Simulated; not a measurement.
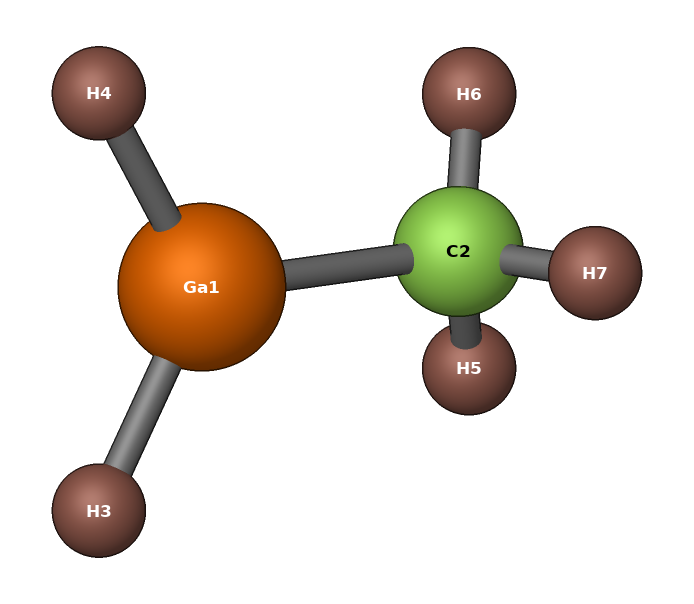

The questions are on Mulliken charges. The computed structure is the end point of a PBE0-D4/def2-TZVP optimisation. Properties computed with RKS PBE0-D4/def2-TZVP.

Question: Which atom carries the highest charge (most positive or least negative)?

Answer: Ga1 (0.31 e).

Question: And the lowest?

Answer: C2 (−0.56 e).

Give the Mulliken charges atom by atom.

```csv
atom,value (e)
Ga1,0.31
C2,−0.56
H3,−0.09
H4,−0.09
H5,0.15
H6,0.15
H7,0.14
```

Mulliken values depend strongly on the basis set and can even reverse the polarity of a bond.

The PBE0-D4/def2-TZVP relaxation behind this (7 atoms in its input) needed 12 s (wall time) on 4 threads of AMD EPYC. The host was shared, and the program was a development build.
